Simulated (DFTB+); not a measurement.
# C4H6NiO4: single-point calculation

C4H6NiO4 (Ni(OAc)2), computed with GFN1-xTB, R-SCC, dispersion built in, COSMO solvent thf (DFTB+ 25.1).

The geometry comes from this level: GFN2-xTB.

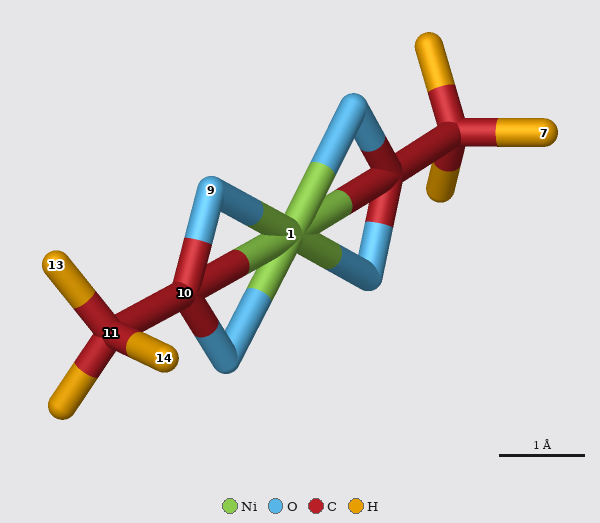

The structure (stick view, seen at a tilt; atoms are numbered from 1 in the order of the input). Sticks mark near contacts. Bond lengths as drawn: C–C 1.49 Å, C–H 1.09 Å, C–Ni 2.21 Å, C–O 1.27 Å and Ni–O 1.87 Å.

Input file (dftb_in.hsd)
```
Geometry = GenFormat {
  <<< "mol.gen"
}
Hamiltonian = xTB {
  Method = "GFN1-xTB"
  Charge = 0
  Filling = Fermi {
    Temperature [Kelvin] = 300
  }
  Solvation = Cosmo {
    Solvent = fromName {
      "thf"
    }
    RadiiScaling {
      Ni = 1.1
      O = 1.1
      C = 1.1
      H = 1.1
    }
    AngularGrid = 194
    FreeEnergyShift [kcal/mol] = 0.0
    Solver = DomainDecomposition {
      MaxMoment = 10
      Accuracy = 1e-08
    }
  }
}
Options {
  WriteResultsTag = Yes
}
InputVersion = 25.1
```

File mol.gen
```
15 C
Ni O C H
   1  1     -0.001090      0.001900      0.071940
   2  2      1.838430      0.330110      0.077480
   3  3      1.560960      1.563790      0.017370
   4  3      2.614080      2.619340     -0.054950
   5  2      0.325450      1.839440      0.033810
   6  4      3.498030      2.228280     -0.549970
   7  4      2.884690      2.908440      0.959650
   8  4      2.227080      3.492340     -0.571960
   9  2     -1.840960     -0.327910      0.039530
  10  3     -1.562090     -1.562640      0.027090
  11  3     -2.613640     -2.620440     -0.034960
  12  2     -0.326990     -1.836030      0.081150
  13  4     -3.507440     -2.226900     -0.509970
  14  4     -2.861890     -2.921990      0.981560
  15  4     -2.234610     -3.487730     -0.567770
```

Run on 1 thread of Intel Xeon @ 2.50GHz (Skylake/Cascade Lake), 32 GiB of memory available, shared host.

Command:
```bash
dftb+ > output.log
```

What the program printed
```
|  DFTB+ development version (commit: a23bfb2)

Reading input file 'dftb_in.hsd'
Parser version: 14

--------------------------------------------------------------------------------

Processed input in HSD format written to 'dftb_pin.hsd'

Starting initialization...
--------------------------------------------------------------------------------
OpenMP threads:              1
Chosen random seed:          473828307
Current stacksize:           unlimited
Mode:                        Static calculation
Self consistent charges:     Yes
SCC-tolerance:                 0.100000E-04
Max. scc iterations:                    100
Shell resolved Hubbard:      Yes
Spin polarisation:           No
Nr. of up electrons:            28.000000
Nr. of down electrons:          28.000000
Periodic boundaries:         No
Electronic solver:           Relatively robust
Mixer:                       Broyden mixer
Mixing parameter:                  0.200000
Nr. of chrg. vec. in memory:            100
Max. SCC-cycles:                        100
tblite library version:      0.3.0
-> parametrization:          GFN1-xTB
-> repulsion:                Yes
-> dispersion:               Yes
-> halogen bonding:          Yes
-> electrostatics:           Yes
   -> isotropic:             Yes
   -> anisotropic:           No
   -> third-order:           Yes
Electronic temperature:              0.950045E-03 H      0.258520E-01 eV
Initial charges:             Set automatically (system chrg:   0.000E+00)
Included shells:            Ni:  d, s, p
                             O:  s, p
                             C:  s, p
                             H:  s, s2
Solvation:                   conductor like screening model
Dielectric constant:           1.000000E+01
Free energy shift:             0.000000E+00 H      0.000000E+00 eV
Grid points:                   2.910000E+03 total           194 per atom
Solver:                      domain decomposition
SASA model:                  No
Solvated fields rescaled:    Yes
Extra options:
                             Mulliken analysis

--------------------------------------------------------------------------------

***  Geometry step: 0

 iSCC Total electronic   Diff electronic      SCC error
    1   -0.34231257E+02    0.00000000E+00    0.16379637E+01
    2   -0.34674093E+02   -0.34231257E+02    0.12591911E+01
    3   -0.34719967E+02   -0.44283594E+00    0.94342426E+00
    4   -0.33958875E+02   -0.45874474E-01    0.17356104E+01
    5   -0.34939118E+02    0.76109226E+00    0.49784238E-01
    6   -0.34939490E+02   -0.98024272E+00    0.33253366E-01
    7   -0.34938863E+02   -0.37211794E-03    0.52482125E-01
    8   -0.34939929E+02    0.62648257E-03    0.13038653E-01
    9   -0.34939938E+02   -0.10659942E-02    0.66821036E-02
   10   -0.34939950E+02   -0.86810964E-05    0.32437967E-02
   11   -0.34939950E+02   -0.11909103E-04    0.31640225E-02
   12   -0.34939954E+02    0.82576967E-07    0.53530908E-03
   13   -0.34939954E+02   -0.39277191E-05    0.41326383E-03
   14   -0.34939954E+02   -0.40864165E-07    0.11244340E-03
   15   -0.34939954E+02   -0.61209889E-07    0.62490788E-05

Total Energy:                      -34.7068071680 H         -944.4203 eV
Extrapolated to 0K:                -34.7068071680 H         -944.4203 eV
Total Mermin free energy:          -34.7068071680 H         -944.4203 eV
Force related energy:              -34.7068071680 H         -944.4203 eV

Cavity information written to dftbp.cosmo

--------------------------------------------------------------------------------
--------------------------------------------------------------------------------
Pre-SCC initialisation                 +       0.01 (  0.7%)       0.01 (  0.8%)
SCC                                    +       1.23 ( 98.6%)       1.23 ( 98.6%)
--------------------------------------------------------------------------------
Missing                                +       0.01 (  0.7%)       0.01 (  0.6%)
Total                                  =       1.25 (100.0%)       1.25 (100.0%)
--------------------------------------------------------------------------------
```

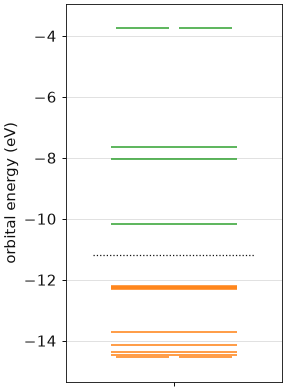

Orbital energies near the frontier; the dotted line parts filled from empty levels, and levels within 0.02 eV of each other stand side by side. Highest filled −12.20 eV, lowest empty −10.17 eV, 2.03 eV apart.

Key numbers

```csv
quantity,value
outcome,converged
Mermin free energy,−34.706807 hartree
solvation energy,−0.030837 hartree
basis functions,53
HOMO,−12.20 eV
LUMO,−10.17 eV
dipole moment,0.20 D
wall time,1.3 s
peak memory,0.073 GiB
```

Notes

Settings noted for this run: angular_grid.
